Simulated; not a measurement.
**What do other settings change for liquid Al at 1200 K (136 atoms)?**

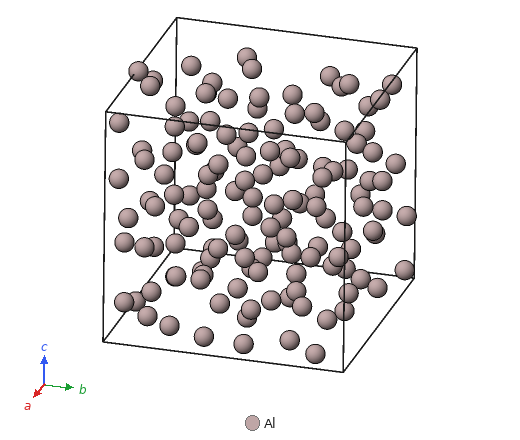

The cell (aluminium light grey). Some periodic images of atoms are drawn too.

Density of this cell: 2.36 g/cm³. The cell holds 136 atoms: 136 Al. Cell: a = 13.715 Å, b = 13.715 Å, c = 13.715 Å, α = 90.0°, β = 90.0°, γ = 90.0°. 136 atoms (136 Al) placed at random at 2.39 g/cm³, melted at 1500 K for 10 ps at fixed volume with the Finnis-Sinclair Al potential (Mendelev, file Al_mm.eam.fs of the LAMMPS distribution). Snapshot at the end of a hold of 10 ps at 1200 K and zero pressure.

Geometry: as built.

Reference run: Kohn-Sham DFT, PBE, PAW (set soft_2), plane waves (unnamed code), cutoff 420 eV, Γ point, fermi-dirac smearing of 0.1 eV.

| Quantity | Value |
| --- | --- |
| r.m.s. force component | 0.98 eV/Å |
| pressure | 2.379 GPa |
| spacing of highest filled and lowest empty level | 0.0492 eV |
| SCF cycles | 8 |
| time | 19 s on 4 threads of Intel Xeon Platinum 8488C (Sapphire Rapids), shared host |

Q: Estimate how much each variant changes the results, and its time and memory.
- k-mesh 2×2×2
- support functions medium
- dispersion D4
- cutoff 200 eV
- functional revPBE
- functional PBEsol
- norm-conserving potentials (544 eV)
- support functions high
- crystal.symmetry.detect = false

Differences are against the plane-wave reference (Kohn-Sham DFT, PBE, PAW (set soft_2), plane waves), whose r.m.s. force component is 0.980 eV/Å. Energies are set beside the reference only for runs with its functional, potentials and electron count. The program adds a Pulay correction for the finite basis to its stress, so pressure follows the cutoff otherwise than in a code without one. Times are for 4 threads of Intel Xeon Platinum 8488C (Sapphire Rapids), shared host. The reference's time includes grids, which some other runs skip.

```
                                run  Δ force, r.m.s. (meV/Å)  share of r.m.s. force (%)  Δ energy (meV/atom)  Δ pressure (GPa)  cycles     time  host memory (GiB)
                          reference                        -                          -                    -                 -       8     19 s                2.8
                       k-mesh 2×2×2                     77.6                       7.92                 2.83            0.0206       7  3.7 min                7.4
           support functions medium                    0.425                     0.0434               -0.576           -0.0025       9     63 s                2.7
                      dispersion D4                     4.90                      0.500                    -             -2.46       8     20 s                2.8
                      cutoff 200 eV                      103                       10.5                  259              2.15       9    8.2 s                1.2
                  functional revPBE                     29.4                       3.00                    -             0.923       8     17 s                2.8
                  functional PBEsol                     13.5                       1.38                    -             -1.38       8     18 s                2.8
norm-conserving potentials (544 eV)                     2.52                      0.257                    -           -0.0149       9     24 s                3.6
             support functions high                    0.201                     0.0205               -0.583           -0.0046      18  4.4 min                6.1
    crystal.symmetry.detect = false                        0                          0                    -                 0       8     20 s                2.8
```

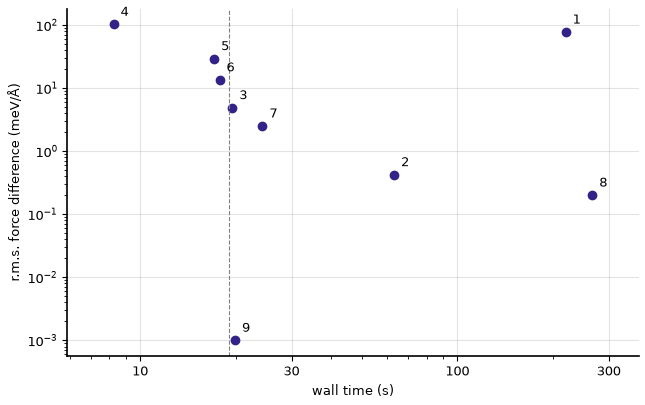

Force difference from the reference against wall time; the dashed line marks the reference's time. Points: 1 k-mesh 2×2×2; 2 support functions medium; 3 dispersion D4; 4 cutoff 200 eV; 5 functional revPBE; 6 functional PBEsol; 7 norm-conserving potentials (544 eV); 8 support functions high; 9 crystal.symmetry.detect = false.

Among the changes of functional, dispersion, potentials or spin set against this reference, functional revPBE moves the forces most, by 29 meV/Å r.m.s. (3.0 %). Among numerical settings the force difference runs from 0 meV/Å (crystal.symmetry.detect = false) to 103 meV/Å (cutoff 200 eV). The tighter setting k-mesh 2×2×2 moves forces by 7.9 %, so the reference isn't converged in that respect. At 136 atoms the fastest of the runs at a preset level, support functions medium, takes roughly 3.3 times the time of plane waves (whose run also made extra analyses, so the like-for-like ratio is larger), in 9 SCF cycles against 8. Differences between support functions and plane waves include what basis error the plane-wave run still has. 

[Logs are printed without paths, hosts, clocks, repeated set-up lines and the standing remarks that a program may print on its own settings, such as how far it seeks lower states.]

[Hosts, paths, dates, database ids (printed as entryN), source tags and the programs' standing remarks are cut or masked in the printed files.]
